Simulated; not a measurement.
CH4FGaO: geometry relaxation

CH4FGaO, computed with UKS r2SCANh-D4/def2-SVP.

The input holds or restrains some coordinates. It belongs to a series of runs on one base structure; here: pulled along the bonds that form and break, towards end A.

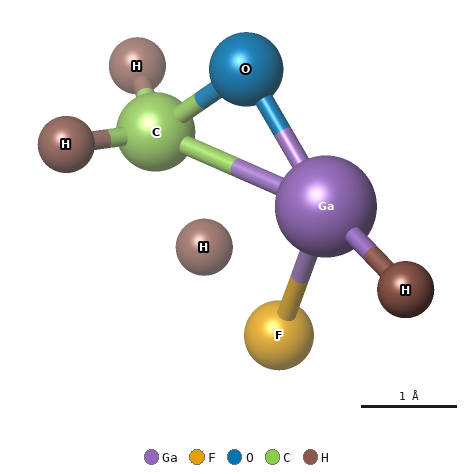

Figure 1. The input geometry (ball-and-stick view, seen at a tilt). Sticks mark near contacts. Bond lengths as drawn: C–Ga 2.31 Å, C–H 1.09 to 1.10 Å, C–O 1.46 Å, F–Ga 2.12 Å, Ga–H 1.54 Å and Ga–O 1.70 Å.

The input
```yaml
crystal:
  periodic: [false, false, false]
  atoms:
    - { symbol: Ga, position_ang: [-0.5016, -0.7063, 1.0228] }
    - { symbol: F, position_ang: [-1.0473, -1.1009, -0.9913] }
    - { symbol: O, position_ang: [0.8974, 0.265, 0.9526] }
    - { symbol: C, position_ang: [0.6533, 0.6775, -0.4272] }
    - { symbol: H, position_ang: [-0.2101, -0.2141, -1.0481] }
    - { symbol: H, position_ang: [-1.6596, -1.3435, 1.81] }
    - { symbol: H, position_ang: [0.2383, 1.6954, -0.4052] }
    - { symbol: H, position_ang: [1.6295, 0.7269, -0.9137] }
magnetization:
  spin_polarized: true
basis:
  gaussian: { orbitals: def2-SVP }
hamiltonian:
  xc: r2scanh
  dispersion: d4
relax:
  f_tol: 0.15
  max_steps: 25
  restrain:
    - { distance: [4, 1], at: 2.18, k: 30.0 }
    - { distance: [0, 3], at: 3.28, k: 30.0 }
    - { distance: [0, 1], at: 1.79, k: 30.0 }
    - { distance: [4, 3], at: 1.07, k: 30.0 }
```

Run as:
```bash
dft run input.yaml --threads 4 --pin off --max-ram 5120MiB --backend cpu --events-out ev --progress --plain --runs-dir out
```

What the program printed
```
The last accepted step is kept in [file] (removed where the run ends without a failure and the disk answers)
Engine: dft, aarch64-unknown-linux-gnu
Functional definition: r2SCANh
  parameter a = 0.1
  parameter k0 = 0.174
  parameter k1 = 0.065
  parameter a1 = 4.9479
  exchange = (1 - a)*r2scan_x(k0 = k0, k1 = k1, a1 = a1) + a*exact_x
  correlation = r2scan_c
1007 factors; integrals over basis functions are off by at most 3.0e-4 eV
mean field evaluation 1: about -58220.7157 eV, gradient 4.2e1 eV
mean field evaluation 2: about -58176.4259 eV, gradient 1.1e2 eV
mean field evaluation 4: about -58227.4392 eV, gradient 8.3e0 eV
mean field evaluation 8: about -58227.6734 eV, gradient 1.6e-1 eV
mean field evaluation 16: about -58227.6735 eV, gradient 5.5e-5 eV
mean field -58227.67350550 eV, -2139.8275331924 hartree, gradient 5.5e-5 eV, S^2 0.000000; 0 other end points of the search recorded, 0 dependent functions left out
the calculation of the forces begins
reference -58227.67351803 eV, -2139.8275336529 hartree; 29, 29 occupied and 65, 65 virtual orbitals, 1007 factors
relax step   1: F+E_penalty+E_count = -58227.70619894 eV  Δ(F+E_penalty+E_count) = +0.000e0 eV  max|allowed force component| = 2.471e0 eV/Å  E_restraint = 31.00241272 eV  max|allowed force component, restraints' pulls added| = 2.950e1 eV/Å  Δτ_max = 0.0000 Å  (29 SCF iters, accepted)
  distance H 4 - F 1 = 1.2209 Å
  distance Ga 0 - C 3 = 2.3133 Å
  distance Ga 0 - F 1 = 2.1237 Å
  distance H 4 - C 3 = 1.3878 Å
these checks for a lower state are left out or cut short: starts, cluster_reference, orbital_swaps, neighbouring_geometries, increment
1007 factors; integrals over basis functions are off by at most 3.4e-4 eV
mean field -58228.61752906 eV, -2139.8622254184 hartree, gradient 9.4e-6 eV, S^2 0.000000; 0 other end points of the search recorded, 0 dependent functions left out
the calculation of the forces begins
reference -58228.61754172 eV, -2139.8622258837 hartree; 29, 29 occupied and 65, 65 virtual orbitals, 1007 factors
relax step   2: F+E_penalty+E_count = -58228.65007885 eV  Δ(F+E_penalty+E_count) = -9.439e-1 eV  max|allowed force component| = 3.765e0 eV/Å  E_restraint = 14.81098480 eV  max|allowed force component, restraints' pulls added| = 2.006e1 eV/Å  Δτ_max = 0.1949 Å  (36 SCF iters, accepted)
  distance H 4 - F 1 = 1.5351 Å
  distance Ga 0 - C 3 = 2.5884 Å
  distance Ga 0 - F 1 = 2.0422 Å
  distance H 4 - C 3 = 1.2418 Å
these checks for a lower state are left out or cut short: starts, cluster_reference, orbital_swaps, neighbouring_geometries, increment
1007 factors; integrals over basis functions are off by at most 3.2e-4 eV
mean field -58228.83716575 eV, -2139.8702969179 hartree, gradient 9.0e-6 eV, S^2 0.000000; 0 other end points of the search recorded, 0 dependent functions left out
the calculation of the forces begins
reference -58228.83717852 eV, -2139.8702973872 hartree; 29, 29 occupied and 65, 65 virtual orbitals, 1007 factors
relax step   3: F+E_penalty+E_count = -58228.86958238 eV  Δ(F+E_penalty+E_count) = -2.195e-1 eV  max|allowed force component| = 4.927e0 eV/Å  E_restraint = 5.54615921 eV  max|allowed force component, restraints' pulls added| = 8.471e0 eV/Å  Δτ_max = 0.1947 Å  (34 SCF iters, accepted)
  distance H 4 - F 1 = 1.8564 Å
  distance Ga 0 - C 3 = 2.7874 Å
  distance Ga 0 - F 1 = 1.9351 Å
  distance H 4 - C 3 = 1.1060 Å
these checks for a lower state are left out or cut short: starts, cluster_reference, orbital_swaps, neighbouring_geometries, increment
1007 factors; integrals over basis functions are off by at most 4.3e-4 eV
mean field evaluation 32: about -58228.6597 eV, gradient 8.6e0 eV
mean field -58228.93293745 eV, -2139.8738164629 hartree, gradient 9.6e-6 eV, S^2 0.000000; 0 other end points of the search recorded, 0 dependent functions left out
the calculation of the forces begins
reference -58228.93295044 eV, -2139.8738169405 hartree; 29, 29 occupied and 65, 65 virtual orbitals, 1007 factors
relax step   4: F+E_penalty+E_count = -58228.96515536 eV  Δ(F+E_penalty+E_count) = -9.557e-2 eV  max|allowed force component| = 4.219e0 eV/Å  E_restraint = 0.93180719 eV  max|allowed force component, restraints' pulls added| = 1.938e0 eV/Å  Δτ_max = 0.1943 Å  (34 SCF iters, accepted)
  distance H 4 - F 1 = 2.1429 Å
  distance Ga 0 - C 3 = 3.0337 Å
  distance Ga 0 - F 1 = 1.7965 Å
  distance H 4 - C 3 = 1.0752 Å
these checks for a lower state are left out or cut short: starts, cluster_reference, orbital_swaps, neighbouring_geometries, increment
1007 factors; integrals over basis functions are off by at most 4.9e-4 eV
mean field -58229.15647543 eV, -2139.8820313322 hartree, gradient 1.8e-5 eV, S^2 0.000000; 0 other end points of the search recorded, 0 dependent functions left out
the calculation of the forces begins
reference -58229.15648863 eV, -2139.8820318173 hartree; 29, 29 occupied and 65, 65 virtual orbitals, 1007 factors
relax step   5: F+E_penalty+E_count = -58229.18840213 eV  Δ(F+E_penalty+E_count) = -2.232e-1 eV  max|allowed force component| = 3.212e0 eV/Å  E_restraint = 0.30899621 eV  max|allowed force component, restraints' pulls added| = 1.131e0 eV/Å  Δτ_max = 0.1947 Å  (33 SCF iters, accepted)
  distance H 4 - F 1 = 2.2062 Å
  distance Ga 0 - C 3 = 3.1428 Å
  distance Ga 0 - F 1 = 1.7858 Å
  distance H 4 - C 3 = 1.1028 Å
these checks for a lower state are left out or cut short: starts, cluster_reference, orbital_swaps, neighbouring_geometries, increment
1007 factors; integrals over basis functions are off by at most 5.2e-4 eV
mean field -58229.36896018 eV, -2139.8898400027 hartree, gradient 2.1e-5 eV, S^2 0.000000; 0 other end points of the search recorded, 0 dependent functions left out
the calculation of the forces begins
reference -58229.36897339 eV, -2139.8898404882 hartree; 29, 29 occupied and 65, 65 virtual orbitals, 1007 factors
relax step   6: F+E_penalty+E_count = -58229.40070377 eV  Δ(F+E_penalty+E_count) = -2.123e-1 eV  max|allowed force component| = 2.988e0 eV/Å  E_restraint = 0.27601175 eV  max|allowed force component, restraints' pulls added| = 5.170e-1 eV/Å  Δτ_max = 0.1948 Å  (33 SCF iters, accepted)
  distance H 4 - F 1 = 2.2164 Å
  distance Ga 0 - C 3 = 3.1517 Å
  distance Ga 0 - F 1 = 1.7867 Å
  distance H 4 - C 3 = 1.0948 Å
these checks for a lower state are left out or cut short: starts, cluster_reference, orbital_swaps, neighbouring_geometries, increment
1007 factors; integrals over basis functions are off by at most 5.4e-4 eV
mean field -58229.53489111 eV, -2139.8959378519 hartree, gradient 8.1e-6 eV, S^2 0.000000; 0 other end points of the search recorded, 0 dependent functions left out
the calculation of the forces begins
reference -58229.53490435 eV, -2139.8959383386 hartree; 29, 29 occupied and 65, 65 virtual orbitals, 1007 factors
relax step   7: F+E_penalty+E_count = -58229.56665761 eV  Δ(F+E_penalty+E_count) = -1.660e-1 eV  max|allowed force component| = 2.842e0 eV/Å  E_restraint = 0.32789398 eV  max|allowed force component, restraints' pulls added| = 1.261e-1 eV/Å  Δτ_max = 0.2000 Å  (32 SCF iters, accepted)
  distance H 4 - F 1 = 2.2194 Å
  distance Ga 0 - C 3 = 3.1395 Å
  distance Ga 0 - F 1 = 1.7827 Å
  distance H 4 - C 3 = 1.0929 Å
1007 factors; integrals over basis functions are off by at most 5.4e-4 eV
mean field evaluation 64: about -58225.8398 eV, gradient 3.2e1 eV
```

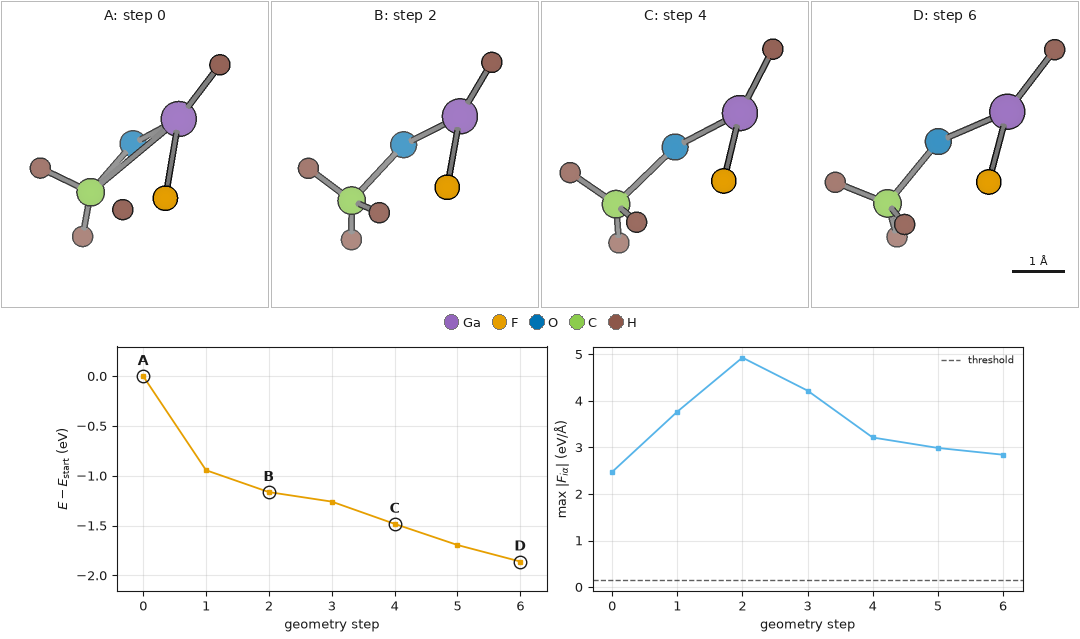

Figure 2. Frames of the restrained relaxation (ball-and-stick view, seen at a tilt) above the curves, on which the letters mark them (the first geometry is step 0 here and step 1 in the log).

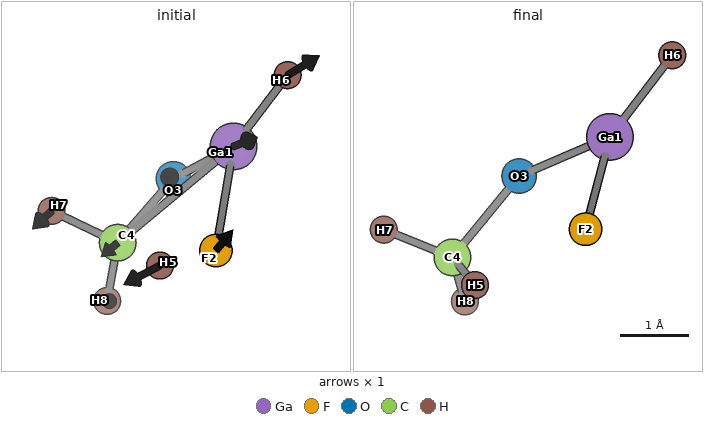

Figure 3. Before (left) and after (right) the restrained relaxation, at one scale (ball-and-stick view, seen at a tilt). The black arrows give the displacements, at true length. The atom that moves furthest after the best rigid fit is H5 (0.69 Å). Largest moves by element: H 0.69 Å, O 0.61 Å, Ga 0.58 Å, F 0.42 Å, C 0.34 Å. Among the contacts that change: Ga1–C4 2.313 → 3.140 Å, Ga1–F2 2.124 → 1.783 Å, C4–H5 1.388 → 1.093 Å, Ga1–O3 1.705 → 1.897 Å. Bonds break: Ga1–C4 (2.31 → 3.14 Å). Among the angles that change: Ga1–O3–C4 93.6° → 130.4°, F2–Ga1–H6 102.4° → 134.4°, O3–Ga1–H6 151.0° → 134.7°. Over 6 geometry steps the energy falls by 1.860 eV. Largest force component: 2.5 eV/Å at the start, 2.8 eV/Å at the end. (Atoms are counted from 1 in the order of the input.)

```
mean field -58229.53489111 eV, -2139.8959378519 hartree, gradient 8.1e-6 eV, S^2 0.000000; 1 other end points of the search recorded, 0 dependent functions left out
the calculation of the forces begins
reference -58229.53490435 eV, -2139.8959383386 hartree; 29, 29 occupied and 65, 65 virtual orbitals, 1007 factors
Total energy: -58229.56667085 eV, -2139.8971057359 hartree
Atom 0 at    -0.940099    -1.094560     1.053521 Å, force     2.206280     2.654513    -2.501105 eV/Å
Atom 1 at    -1.233779    -1.306313    -0.692033 Å, force    -0.664066    -0.770066     0.556961 eV/Å
Atom 2 at     0.333048     0.266131     0.697813 Å, force     0.002578     0.042579    -0.089532 eV/Å
Atom 3 at     0.800414     0.881946    -0.655503 Å, force    -2.002129    -2.322125     2.842441 eV/Å
Atom 4 at     0.184411     0.278426    -1.326915 Å, force     0.373610     0.450853    -0.829867 eV/Å
Atom 5 at    -1.557453    -1.679453     2.314000 Å, force     0.047057    -0.052475     0.038499 eV/Å
Atom 6 at     0.536172     1.944964    -0.640054 Å, force     0.039480    -0.013765    -0.018136 eV/Å
Atom 7 at     1.877186     0.708859    -0.750929 Å, force    -0.002810     0.010486     0.000739 eV/Å
Dipole moment:    -0.120360    -0.154091     0.327210 e Å
```

Trajectory as extended XYZ (Å, eV, eV/Å), 7 frames, from step=1 to step=7
```
8
Properties=species:S:1:pos:R:3:forces:R:3 step=1 energy=-58227.70620
Ga   -0.5016   -0.7063    1.0228   -2.0907  -1.4864  -1.4832
F    -1.0473   -1.1009   -0.9913   -0.8567  -1.2764   2.0012
O     0.8974    0.2650    0.9526    0.6309   0.2188   0.4620
C     0.6533    0.6775   -0.4272   -0.5078  -0.1474  -1.5672
H    -0.2101   -0.2141   -1.0481    2.3137   2.4714   0.9117
H    -1.6596   -1.3435    1.8100    0.2738   0.0509  -0.0104
H     0.2383    1.6954   -0.4052    0.0378   0.1910  -0.0358
H     1.6295    0.7269   -0.9137    0.1990  -0.0219  -0.2784
8
Properties=species:S:1:pos:R:3:forces:R:3 step=2 energy=-58228.65008
Ga   -0.5906   -0.8269    1.0535    1.3594   0.8998  -3.7652
F    -1.1205   -1.1898   -0.8851    0.1341  -0.2538   2.8461
O     0.8504    0.2438    0.9199   -1.3047  -0.5157  -1.1801
C     0.7105    0.7499   -0.5340   -3.6720  -2.8823   1.9327
H    -0.0770   -0.0731   -1.0286    2.3316   2.5712   0.3075
H    -1.6758   -1.3549    1.8226   -1.2349  -0.8067   1.3350
H     0.2403    1.7146   -0.4137    0.0934   0.7495  -0.3894
H     1.6627    0.7363   -0.9347    2.2932   0.2379  -1.0867
8
Properties=species:S:1:pos:R:3:forces:R:3 step=3 energy=-58228.86958
Ga   -0.6614   -0.9289    1.0602    3.4126   2.4194  -4.9274
F    -1.1908   -1.2784   -0.7679    0.5719   0.1699   2.4224
O     0.8166    0.2291    0.8933   -1.9741  -0.8998  -1.6192
C     0.7437    0.8070   -0.6077   -3.4077  -2.8165   4.1909
H     0.0518    0.0702   -1.0568    0.5033   0.6981  -0.7292
H    -1.7027   -1.3715    1.8493   -2.2183  -1.2091   2.3519
H     0.2414    1.7301   -0.4203    0.1541   1.2414  -0.4960
H     1.7012    0.7425   -0.9503    2.9582   0.3966  -1.1934
8
Properties=species:S:1:pos:R:3:forces:R:3 step=4 energy=-58228.96515
Ga   -0.7263   -1.0681    1.0839    3.3496   3.1514  -3.5802
F    -1.2277   -1.3530   -0.6176    0.1281  -0.2008   0.5612
O     0.7312    0.1832    0.8264   -1.5047  -0.6143  -1.3254
C     0.7958    0.8878   -0.6658   -2.1457  -3.1847   4.2191
H     0.1424    0.1989   -1.1706   -0.2580  -0.0553  -1.0962
H    -1.7865   -1.4238    1.9558   -1.3241  -0.7761   1.9377
H     0.2678    1.7965   -0.4436    0.4741   1.0621  -0.3960
H     1.8032    0.7785   -0.9686    1.2807   0.6177  -0.3203
8
Properties=species:S:1:pos:R:3:forces:R:3 step=5 energy=-58229.18840
Ga   -0.7842   -1.1201    1.1196    2.1057   2.8554  -3.0135
F    -1.1867   -1.3527   -0.6047   -0.3528  -0.5483   0.4258
O     0.6042    0.1406    0.7503   -0.5056   0.1331  -0.6213
C     0.8198    0.9037   -0.6716   -2.5553  -3.2122   3.0625
H     0.1538    0.2658   -1.2763    0.4241   0.5176  -0.5396
H    -1.8201   -1.5137    2.1252   -0.0023  -0.3068   0.7194
H     0.3463    1.8774   -0.4994    0.6660   0.1731  -0.1857
H     1.8668    0.7991   -0.9432    0.2201   0.3881   0.1524
8
Properties=species:S:1:pos:R:3:forces:R:3 step=6 energy=-58229.40070
Ga   -0.8641   -1.0985    1.1003    1.7316   2.3846  -2.4226
F    -1.1880   -1.3312   -0.6413   -0.6038  -0.6807   0.5230
O     0.4786    0.1821    0.7112   -0.1039   0.2875  -0.2742
C     0.8163    0.8911   -0.6748   -2.1263  -2.5014   2.9881
H     0.1650    0.2892   -1.3166    0.3849   0.3876  -0.7276
H    -1.7441   -1.6308    2.2611    0.4776   0.0882  -0.1493
H     0.4469    1.9210   -0.5725    0.3426  -0.0555  -0.0560
H     1.8892    0.7771   -0.8676   -0.1027   0.0897   0.1186
8
Properties=species:S:1:pos:R:3:forces:R:3 step=7 energy=-58229.56666
Ga   -0.9401   -1.0946    1.0535    2.2063   2.6545  -2.5011
F    -1.2338   -1.3063   -0.6920   -0.6641  -0.7701   0.5570
O     0.3330    0.2661    0.6978    0.0026   0.0426  -0.0895
C     0.8004    0.8819   -0.6555   -2.0021  -2.3221   2.8424
H     0.1844    0.2784   -1.3269    0.3736   0.4509  -0.8299
H    -1.5575   -1.6795    2.3140    0.0471  -0.0525   0.0385
H     0.5362    1.9450   -0.6401    0.0395  -0.0138  -0.0181
H     1.8772    0.7089   -0.7509   -0.0028   0.0105   0.0007
```

Summary

```json
{"quantity": "outcome", "value": "converged under the restraints of the input"}
{"quantity": "total energy", "value": "−58229.5667 eV"}
{"quantity": "mean-field energy", "value": "−58229.5349 eV"}
{"quantity": "largest force (length of the vector) at the end, held atoms and coordinates included", "value": "4.263 eV/Å"}
{"quantity": "hardware", "value": "4 threads of Arm Neoverse N1, 98 GiB of memory available, shared host"}
{"quantity": "wall time", "value": "46 s (CPU time 2.8 min)"}
{"quantity": "peak memory", "value": "0.34 GiB"}
```
